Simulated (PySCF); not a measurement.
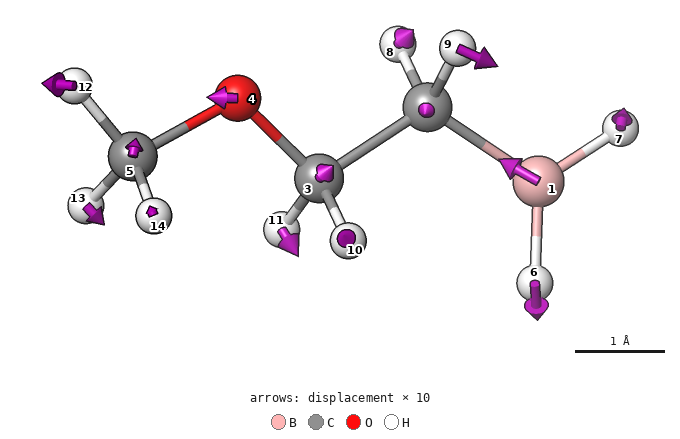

This is a relaxation of C3H9BO. The starting structure is drawn; purple arrows show the displacements, 10 times their true length. The two geometries are superimposed by the best rigid fit.

The picture is a ball-and-stick view, seen at a tilt.

The start comes from GFN2-xTB. Its atoms were then displaced at random by about 0.01 Å.

Method: PySCF, PBE0-D3(BJ)/def2-SVP geometry optimisation, gas phase. 

Q: What happened in the run?

A: After 6 geometry steps the energy has fallen by 0.192 eV. An H atom moves most after the best rigid fit: 0.058 Å. By element the largest moves are H 0.058 Å, B 0.054 Å, O 0.036 Å, C 0.030 Å. Near-neighbour distances that change, for instance: B–H 1.144 → 1.213 Å, C–O 1.438 → 1.391 Å, B–C 1.596 → 1.554 Å, B–H 1.169 → 1.210 Å. Among the angles between lasting bonds that change: H–B–H 122.2° → 118.2°, H–C–H 108.5° → 106.0°, H–C–H 110.0° → 107.6°. Cost: 50 s on 1 thread of Arm Neoverse N1, with other jobs on the host.
